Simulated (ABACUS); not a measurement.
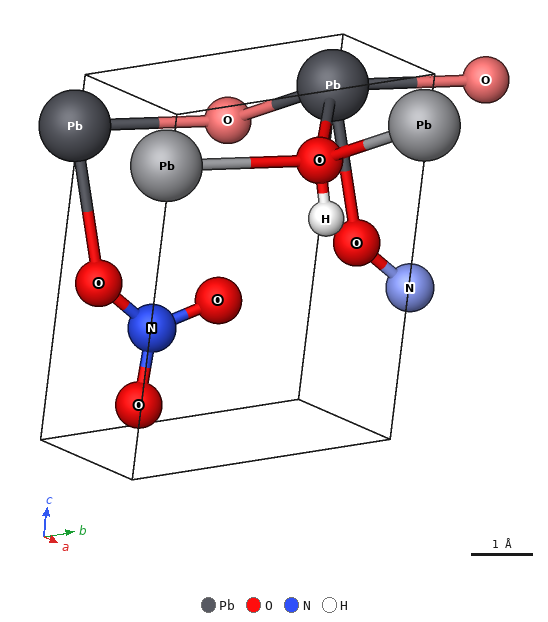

*The input geometry (ball-and-stick view of the cell of the calculation, seen slightly off an axis; neighbours outside the cell are drawn fainter).*

Run report: PbHNO4, band-structure run (part 1 of 2)

- system: PbHNO4 (7 atoms in the cell)
- method: Kohn-Sham DFT of a periodic cell, r2SCAN, SG15 ONCV 1.2 PBE, no spin polarisation (ABACUS 3.10.1)

The structure was built on a prototype by a generator; it need not be a known phase.

### Input file
```python
"""ABACUS run from a structure file: ASE reads it, the script writes STRU, KPT and INPUT."""
import re
import subprocess
import spglib
from ase import Atoms
from ase.io import read
from ase.units import Bohr

atoms = read("HPbNO4.cif")
cell, frac, numbers = spglib.standardize_cell((atoms.cell[:], atoms.get_scaled_positions(), atoms.numbers), to_primitive=True, symprec=1e-4)
atoms = Atoms(numbers=numbers, cell=cell, scaled_positions=frac, pbc=True)  # the primitive cell
atoms = atoms[(-atoms.numbers).argsort(kind="stable")]  # ABACUS lists atoms element by element
pseudo = {'Pb': 'Pb_ONCV_PBE-1.2.upf', 'O': 'O_ONCV_PBE-1.2.upf', 'N': 'N_ONCV_PBE-1.2.upf', 'H': 'H_ONCV_PBE-1.2.upf'}
orbital = {}
magmoms = None
kmesh = [4, 4, 3]
params = {
    'suffix': 'HPbNO4',
    'calculation': 'scf',
    'basis_type': 'pw',
    'pseudo_dir': './',
    'symmetry': 1,
    'dft_functional': 'MGGA_X_R2SCAN+MGGA_C_R2SCAN',
    'ecutwfc': 97,
    'pseudo_rcut': 7,
    'nspin': 1,
    'nbands': 33,
    'ks_solver': 'dav',
    'smearing_method': 'fd',
    'smearing_sigma': 0.00367493,
    'scf_thr': 1e-08,
    'scf_nmax': 100,
    'mixing_type': 'broyden',
    'mixing_beta': 0.7,
    'cal_force': 1,
    'cal_stress': 1,
    'mixing_tau': 1,
    'out_chg': 1,
    'kpar': 4,
}

symbols = atoms.get_chemical_symbols()
elements = list(dict.fromkeys(symbols))
lines = ["ATOMIC_SPECIES"] + [f"{e} {atoms.get_masses()[symbols.index(e)]:.4f} {pseudo[e]}" for e in elements]
if orbital:
    lines += ["", "NUMERICAL_ORBITAL"] + [orbital[e] for e in elements]
lines += ["", "LATTICE_CONSTANT", f"{1 / Bohr:.10f}", "", "LATTICE_VECTORS"]
lines += [" ".join(f"{x:.10f}" for x in v) for v in atoms.cell]
lines += ["", "ATOMIC_POSITIONS", "Direct"]
for e in elements:
    lines += ["", e, "0.0", str(symbols.count(e))]
    for i, p in enumerate(atoms.get_scaled_positions(wrap=False)):
        if symbols[i] == e:
            mag = "" if magmoms is None else " mag " + " ".join(str(x) for x in (magmoms[i] if isinstance(magmoms[i], list) else [magmoms[i]]))
            lines.append(" ".join(f"{x:.10f}" for x in p) + " 1 1 1" + mag)
open("STRU", "w").write("\n".join(lines) + "\n")
open("KPT", "w").write("K_POINTS\n0\nGamma\n%d %d %d 0 0 0\n" % tuple(kmesh))
open("INPUT", "w").write("INPUT_PARAMETERS\n" + "".join(f"{k:<20s}{v}\n" for k, v in params.items()))

done = subprocess.run(['mpirun', '-np', '4', 'abacus'])
if done.returncode:
    raise SystemExit(done.returncode)
log = open("OUT.HPbNO4/running_scf.log").read()
print("final energy (eV):", re.findall(r"FINAL_ETOT_IS (\S+)", log))
```

### File HPbNO4.cif
```
data_HPbNO4
_cell_length_a 4.20406619
_cell_length_b 4.33926524
_cell_length_c 6.72906902
_cell_angle_alpha 71.94659731
_cell_angle_beta 72.29101482
_cell_angle_gamma 62.23062700
_space_group_name_H-M_alt 'P1'
_space_group_name_Hall 'P 1'
_space_group_IT_number 1
loop_
_space_group_symop_operation_xyz
'x,y,z'
loop_
_atom_site_label
_atom_site_type_symbol
_atom_site_symmetry_multiplicity
_atom_site_Wyckoff_symbol
_atom_site_fract_x
_atom_site_fract_y
_atom_site_fract_z
_atom_site_occupancy
H1 H 1 a 0.8914500000 0.6820200000 0.6279600000 1
Pb1 Pb 1 a 0.1442600000 0.9287200000 0.8835200000 1
N1 N 1 a 0.2567000000 0.2886100000 0.3017100000 1
O1 O 1 a 0.8310800000 0.6505600000 0.7840500000 1
O2 O 1 a 0.3869400000 0.2238000000 0.1129500000 1
O3 O 1 a 0.3110400000 0.0357600000 0.4585600000 1
O4 O 1 a 0.0772600000 0.6063300000 0.3227500000 1
```

### File INPUT
```
INPUT_PARAMETERS
suffix              HPbNO4
calculation         scf
basis_type          pw
pseudo_dir          ./
symmetry            1
dft_functional      MGGA_X_R2SCAN+MGGA_C_R2SCAN
ecutwfc             97
pseudo_rcut         7
nspin               1
nbands              33
ks_solver           dav
smearing_method     fd
smearing_sigma      0.00367493
scf_thr             1e-08
scf_nmax            100
mixing_type         broyden
mixing_beta         0.7
cal_force           1
cal_stress          1
mixing_tau          1
out_chg             1
kpar                4
```

### File STRU
```
ATOMIC_SPECIES
Pb 207.2000 Pb_ONCV_PBE-1.2.upf
O 15.9990 O_ONCV_PBE-1.2.upf
N 14.0070 N_ONCV_PBE-1.2.upf
H 1.0080 H_ONCV_PBE-1.2.upf

LATTICE_CONSTANT
1.8897261258

LATTICE_VECTORS
4.2040661900 0.0000000000 0.0000000000
2.0217232450 3.8395127222 0.0000000000
2.0468647309 1.2790005862 6.2813113400

ATOMIC_POSITIONS
Direct

Pb
0.0
1
0.1442600000 0.9287200000 0.8835200000 1 1 1

O
0.0
4
0.8310800000 0.6505600000 0.7840500000 1 1 1
0.3869400000 0.2238000000 0.1129500000 1 1 1
0.3110400000 0.0357600000 0.4585600000 1 1 1
0.0772600000 0.6063300000 0.3227500000 1 1 1

N
0.0
1
0.2567000000 0.2886100000 0.3017100000 1 1 1

H
0.0
1
0.8914500000 0.6820200000 0.6279600000 1 1 1
```

### File KPT
```
K_POINTS
0
Gamma
4 4 3 0 0 0
```

Hardware: 4 threads of AMD EPYC (Zen 3), 192 GiB of memory available, shared host.

Launched with:
```bash
OMP_NUM_THREADS=1 python run_abacus.py > log
```

### Output
```
ABACUS v3.10.1

               Atomic-orbital Based Ab-initio Computation at UStc

 ------------------------------------------------------------------------------------

 READING GENERAL INFORMATION
                           global_out_dir = OUT.HPbNO4/
                           global_in_card = INPUT
                               pseudo_dir = ./
                              orbital_dir =
                                    DSIZE = 4
                                    GSIZE = 1

 READING UNITCELL INFORMATION
                                    ntype = 4
                  lattice constant (Bohr) = 1.88973
              lattice constant (Angstrom) = 1

 READING ATOM TYPE 1
                               atom label = Pb
                      L=0, number of zeta = 1
                      L=1, number of zeta = 1
                      L=2, number of zeta = 1
             number of atom for this type = 1

 READING ATOM TYPE 2
                               atom label = O
                      L=0, number of zeta = 1
                      L=1, number of zeta = 1
                      L=2, number of zeta = 1
             number of atom for this type = 4

 READING ATOM TYPE 3
                               atom label = N
                      L=0, number of zeta = 1
                      L=1, number of zeta = 1
                      L=2, number of zeta = 1
             number of atom for this type = 1

 READING ATOM TYPE 4
                               atom label = H
                      L=0, number of zeta = 1
                      L=1, number of zeta = 1
                      L=2, number of zeta = 1
             number of atom for this type = 1

                        TOTAL ATOM NUMBER = 7
DIRECT COORDINATES
    atom                   x                   y                   z     mag                  vx                  vy                  vz
taud_Pb1            0.1442600000        0.9287200000        0.8835200000  0.0000        0.0000000000        0.0000000000        0.0000000000
taud_O1            0.8310800000        0.6505600000        0.7840500000  0.0000        0.0000000000        0.0000000000        0.0000000000
taud_O2            0.3869400000        0.2238000000        0.1129500000  0.0000        0.0000000000        0.0000000000        0.0000000000
taud_O3            0.3110400000        0.0357600000        0.4585600000  0.0000        0.0000000000        0.0000000000        0.0000000000
taud_O4            0.0772600000        0.6063300000        0.3227500000  0.0000        0.0000000000        0.0000000000        0.0000000000
taud_N1            0.2567000000        0.2886100000        0.3017100000  0.0000        0.0000000000        0.0000000000        0.0000000000
taud_H1            0.8914500000        0.6820200000        0.6279600000  0.0000        0.0000000000        0.0000000000        0.0000000000

                          Volume (Bohr^3) = 684.215
                             Volume (A^3) = 101.39

 Lattice vectors: (Cartesian coordinate: in unit of a_0)
             +4.20407                  +0                  +0
             +2.02172            +3.83951                  +0
             +2.04686              +1.279            +6.28131
 Reciprocal vectors: (Cartesian coordinate: in unit of 2 pi/a_0)
            +0.237865            -0.12525          -0.0520088
                   -0            +0.26045          -0.0530328
                   +0                  -0           +0.159202
 The esolver type has been set to : ksdft_pw

                PAO radial cut off (Bohr) = 7

 Read in pseudopotential file is Pb_ONCV_PBE-1.2.upf
                     pseudopotential type = NC
          exchange-correlation functional = PBE
                 nonlocal core correction = 0
                        valence electrons = 14
                                     lmax = 3
                           number of zeta = 0
                     number of projectors = 8
                           L of projector = 0
                           L of projector = 0
                           L of projector = 1
                           L of projector = 1
                           L of projector = 2
                           L of projector = 2
                           L of projector = 3
                           L of projector = 3
 XC functional updated to : MGGA_X_R2SCAN+MGGA_C_R2SCAN
          exchange-correlation functional = MGGA_X_R2SCAN+MGGA_C_R2SCAN
                PAO radial cut off (Bohr) = 7

 Read in pseudopotential file is O_ONCV_PBE-1.2.upf
                     pseudopotential type = NC
          exchange-correlation functional = PBE
                 nonlocal core correction = 0
                        valence electrons = 6
                                     lmax = 1
                           number of zeta = 0
                     number of projectors = 4
                           L of projector = 0
                           L of projector = 0
                           L of projector = 1
                           L of projector = 1
 XC functional updated to : MGGA_X_R2SCAN+MGGA_C_R2SCAN
          exchange-correlation functional = MGGA_X_R2SCAN+MGGA_C_R2SCAN
                PAO radial cut off (Bohr) = 7

 Read in pseudopotential file is N_ONCV_PBE-1.2.upf
                     pseudopotential type = NC
          exchange-correlation functional = PBE
                 nonlocal core correction = 0
                        valence electrons = 5
                                     lmax = 1
                           number of zeta = 0
                     number of projectors = 4
                           L of projector = 0
                           L of projector = 0
                           L of projector = 1
                           L of projector = 1
 XC functional updated to : MGGA_X_R2SCAN+MGGA_C_R2SCAN
          exchange-correlation functional = MGGA_X_R2SCAN+MGGA_C_R2SCAN
                PAO radial cut off (Bohr) = 7

 Read in pseudopotential file is H_ONCV_PBE-1.2.upf
                     pseudopotential type = NC
          exchange-correlation functional = PBE
                 nonlocal core correction = 0
                        valence electrons = 1
                                     lmax = 0
                           number of zeta = 0
                     number of projectors = 2
                           L of projector = 0
                           L of projector = 0
 XC functional updated to : MGGA_X_R2SCAN+MGGA_C_R2SCAN
          exchange-correlation functional = MGGA_X_R2SCAN+MGGA_C_R2SCAN
     initial pseudo atomic orbital number = 0

 SETUP THE ELECTRONS NUMBER
            electron number of element Pb = 14
      total electron number of element Pb = 14
             electron number of element O = 6
       total electron number of element O = 24
             electron number of element N = 5
       total electron number of element N = 5
             electron number of element H = 1
       total electron number of element H = 1
            AUTOSET number of electrons:  = 44
                           occupied bands = 22
                                   NBANDS = 33
                                   NLOCAL = 63

%%%%%%%%%%%%%%%%%%%%%%%%%%%%%%%%%%%%%%%%%%%%%%%%%%%%%%%%%%%%%%%%%%%%%%%%%%%%%%%%%%%%%%%%%%%%%%%%%%%%%%%%%%
 Warning: the number of valence electrons in pseudopotential > 4 for Pb: [Xe] 4f14 5d10 6s2 6p2
 Pseudopotentials with additional electrons can yield (more) accurate outcomes, but may be less efficient.
 If you're confident that your chosen pseudopotential is appropriate, you can safely ignore this warning.
%%%%%%%%%%%%%%%%%%%%%%%%%%%%%%%%%%%%%%%%%%%%%%%%%%%%%%%%%%%%%%%%%%%%%%%%%%%%%%%%%%%%%%%%%%%%%%%%%%%%%%%%%%

 SETUP THE PLANE WAVE BASIS
 energy cutoff for charge/potential (unit:Ry) = 388
            fft grid for charge/potential = [ 50, 54, 80 ]
                        fft grid division = [ 1, 1, 1 ]
        big fft grid for charge/potential = [ 50, 54, 80 ]
                                     nbxx = 216000
                                     nrxx = 216000

 SETUP PLANE WAVES FOR CHARGE/POTENTIAL
                    number of plane waves = 88279
                         number of sticks = 1779

 PARALLEL PW FOR CHARGE/POTENTIAL
     PROC   COLUMNS(POT)             PW
        1           1779          88279
 --------------- sum -------------------
        1           1779          88279
                            number of |g| = 44133
                                  max |g| = 35.0966
                                  min |g| = 0

----------- Double Check Mixing Parameters Begin ------------
mixing_type: broyden
mixing_beta: 0.7
mixing_gg0: 1
mixing_gg0_min: 0.1
mixing_ndim: 8
----------- Double Check Mixing Parameters End ------------

 LATTICE VECTORS: (CARTESIAN COORDINATE: IN UNIT OF A0)
             +4.20407                  +0                  +0
             +2.02172            +3.83951                  +0
             +2.04686              +1.279            +6.28131
                       right hand lattice = 1
                                   NORM_A = 4.20407
                                   NORM_B = 4.33927
                                   NORM_C = 6.72907
                           ALPHA (DEGREE) = 71.9466
                           BETA  (DEGREE) = 72.291
                           GAMMA (DEGREE) = 62.2306

 The lattice vectors have been changed (STRU_SIMPLE.cif)

(for optimal symmetric configuration:)
                             BRAVAIS TYPE = 14
                     BRAVAIS LATTICE NAME = 14. Triclinic cell
                                    ibrav = 14
                                    IBRAV = 14
                                  BRAVAIS = TRICLINIC CELL
                       LATTICE CONSTANT A = 12.2637
                                B/A RATIO = 0.342806
                                C/A RATIO = 0.553113
                               COS(ALPHA) = 0.00370644
                                COS(BETA) = 0.438084
                               COS(GAMMA) = 0.852518
Original cell was already a primitive cell.
                        ROTATION MATRICES = 2
              PURE POINT GROUP OPERATIONS = 1
                   SPACE GROUP OPERATIONS = 1
                              POINT GROUP = C_1
               POINT GROUP IN SPACE GROUP = C_1

 SETUP K-POINTS
                                    nspin = 1
                   Input type of k points = Monkhorst-Pack(Gamma)
                                   nkstot = 48
                       right hand lattice = 1
(for reciprocal lattice: )
                             BRAVAIS TYPE = 14
                     BRAVAIS LATTICE NAME = 14. Triclinic cell
                                    ibrav = 14
                       right hand lattice = 1
(for k-lattice: )
                             BRAVAIS TYPE = 14
                     BRAVAIS LATTICE NAME = 14. Triclinic cell
                                    ibrav = 14
                       right hand lattice = 1
                        ROTATION MATRICES = 2
                               nkstot_ibz = 26
K-POINTS REDUCTION ACCORDING TO SYMMETRY
     IBZ    DIRECT_X    DIRECT_Y    DIRECT_Z  WEIGHT  ibz2bz
       1  0.00000000  0.00000000  0.00000000  0.0208       0
       2  0.25000000  0.00000000  0.00000000  0.0417       1
       3  0.50000000  0.00000000  0.00000000  0.0208       2
       4  0.00000000  0.25000000  0.00000000  0.0417       4
       5  0.25000000  0.25000000  0.00000000  0.0417       5
       6  0.50000000  0.25000000  0.00000000  0.0417       6
       7 -0.25000000  0.25000000  0.00000000  0.0417       7
       8  0.00000000  0.50000000  0.00000000  0.0208       8
       9  0.25000000  0.50000000  0.00000000  0.0417       9
      10  0.50000000  0.50000000  0.00000000  0.0208      10
      11  0.00000000  0.00000000  0.33333333  0.0417      16
      12  0.25000000  0.00000000  0.33333333  0.0417      17
      13  0.50000000  0.00000000  0.33333333  0.0417      18
      14 -0.25000000  0.00000000  0.33333333  0.0417      19
      15  0.00000000  0.25000000  0.33333333  0.0417      20
      16  0.25000000  0.25000000  0.33333333  0.0417      21
      17  0.50000000  0.25000000  0.33333333  0.0417      22
      18 -0.25000000  0.25000000  0.33333333  0.0417      23
      19  0.00000000  0.50000000  0.33333333  0.0417      24
      20  0.25000000  0.50000000  0.33333333  0.0417      25
      21  0.50000000  0.50000000  0.33333333  0.0417      26
      22 -0.25000000  0.50000000  0.33333333  0.0417      27
      23  0.00000000 -0.25000000  0.33333333  0.0417      28
      24  0.25000000 -0.25000000  0.33333333  0.0417      29
      25  0.50000000 -0.25000000  0.33333333  0.0417      30
      26  0.25000000  0.25000000 -0.33333333  0.0417      31

                               nkstot now = 26
[... K-POINTS DIRECT COORDINATES: 26 rows ...]

           k-point number in this process = 7
       minimum distributed K point number = 6
[... stars of the k points ...]

[... K-POINTS CARTESIAN COORDINATES: 7 rows ...]

[... K-POINTS DIRECT COORDINATES: 7 rows ...]

 SETUP PLANE WAVES FOR WAVE FUNCTIONS
     energy cutoff for wavefunc (unit:Ry) = 97
              fft grid for wave functions = [ 50, 54, 80 ]
                    number of plane waves = 12631
                         number of sticks = 485

 PARALLEL PW FOR WAVE FUNCTIONS
     PROC   COLUMNS(POT)             PW
        1            485          12631
 --------------- sum -------------------
        1            485          12631

 SETUP NONLOCAL PSEUDOPOTENTIALS IN PLANE WAVE BASIS
 Pb non-local projectors:
 projector 1 L=0
 projector 2 L=0
 projector 3 L=1
 projector 4 L=1
 projector 5 L=2
 projector 6 L=2
 projector 7 L=3
 projector 8 L=3
 O non-local projectors:
 projector 1 L=0
 projector 2 L=0
 projector 3 L=1
 projector 4 L=1
 N non-local projectors:
 projector 1 L=0
 projector 2 L=0
 projector 3 L=1
 projector 4 L=1
 H non-local projectors:
 projector 1 L=0
 projector 2 L=0
      TOTAL NUMBER OF NONLOCAL PROJECTORS = 74

 Init Non-Local PseudoPotential table :
 Init Non-Local-Pseudopotential done.

                                     npwx = 11059

 -------------------------------------------
 SELF-CONSISTENT
 -------------------------------------------
                                 init_chg = atomic

 PW ALGORITHM --------------- ION=   1  ELEC=   1--------------------------------

 Density error is 1.1678898033
                          Error Threshold = 0.01
----------------------------------------------------------
     Energy           Rydberg                 eV
----------------------------------------------------------
 E_KohnSham     -260.3914169644      -3542.8069810097
 E_Harris       -254.5355916115      -3463.1343897173
 E_Fermi        0.3040821897         4.1372504406
```
